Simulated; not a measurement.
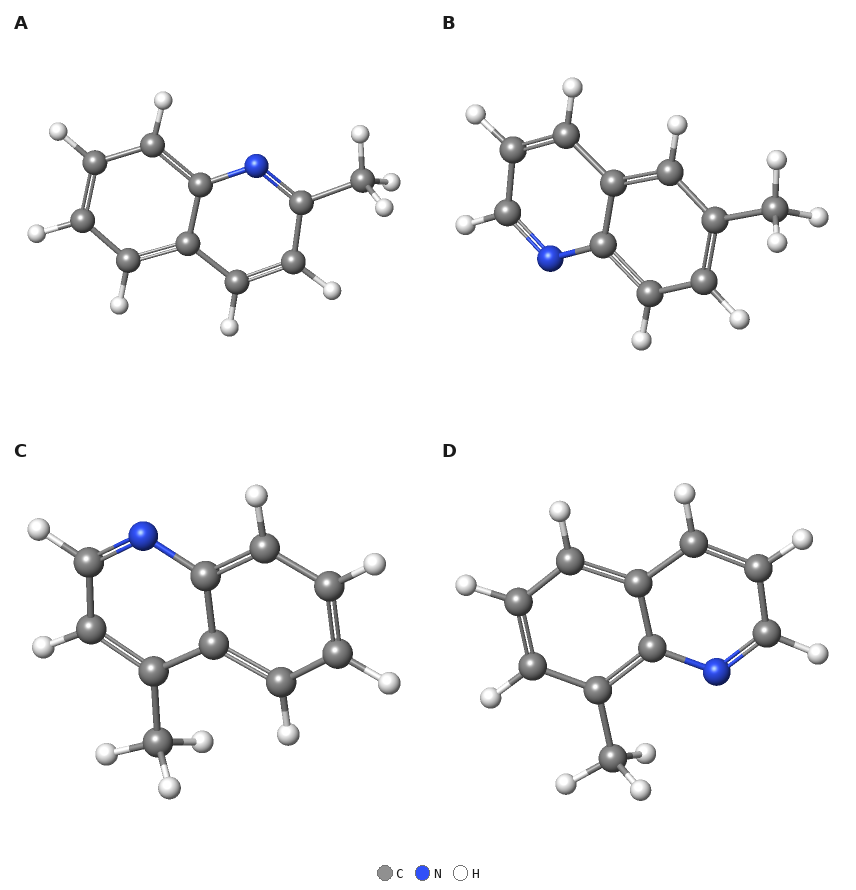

Simulated data, not a measurement (program: the program).

### Match each picture to its SMILES.
(1) Cc1ccc2ccccc2n1
(2) Cc1ccnc2ccccc12
(3) Cc1ccc2ncccc2c1
(4) Cc1cccc2cccnc12

A is (1), B is (3), C is (2), D is (4).

Time and hardware: 4 timed runs behind this needed 6.5 to 26 s of wall time each, on one NVIDIA H100 GPU, with 4 threads of AMD EPYC 7R13. Shared hosts and GPUs; development build.
